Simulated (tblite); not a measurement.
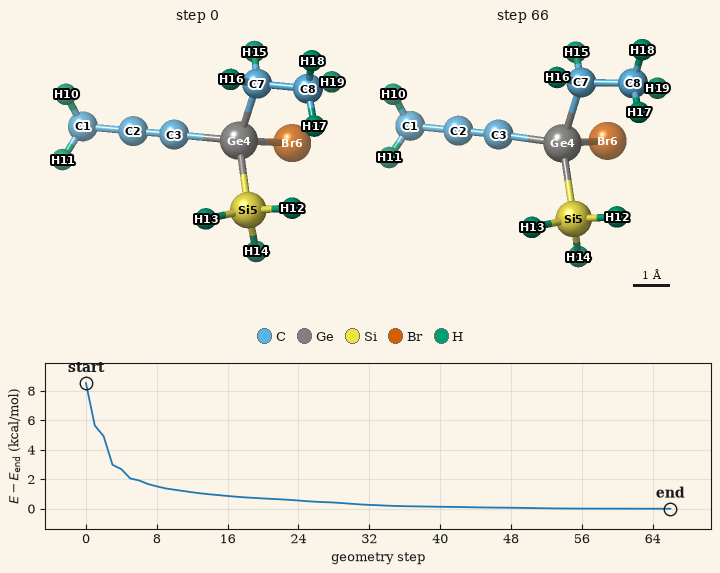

First and last geometry of a relaxation of C5H11BrGeSi, with the history of the run. A ball-and-stick model, seen at a tilt.

All numbers below come from GFN2-xTB geometry optimisation, gas phase in tblite. 

> What do the curves and the structures tell?

It converged. An H atom moves most after the best rigid fit: 0.49 Å. Largest moves by element: H 0.49 Å, Br 0.28 Å, Si 0.25 Å, Ge 0.16 Å, C 0.15 Å. Near-neighbour distances that change, for instance: Ge–Si 2.303 → 2.384 Å, C–Ge 1.962 → 2.014 Å, C–C 1.489 → 1.446 Å, C–H 1.128 → 1.090 Å. Among the angles between lasting bonds that change: C–Ge–Br 111.3° → 102.0°, Si–Ge–C 111.9° → 120.0°, H–Si–H 104.6° → 110.0°. After 66 geometry steps the energy has fallen by 8.53 kcal/mol. The run took 1.2 s on 1 thread of Arm Neoverse N1, with other jobs on the host.
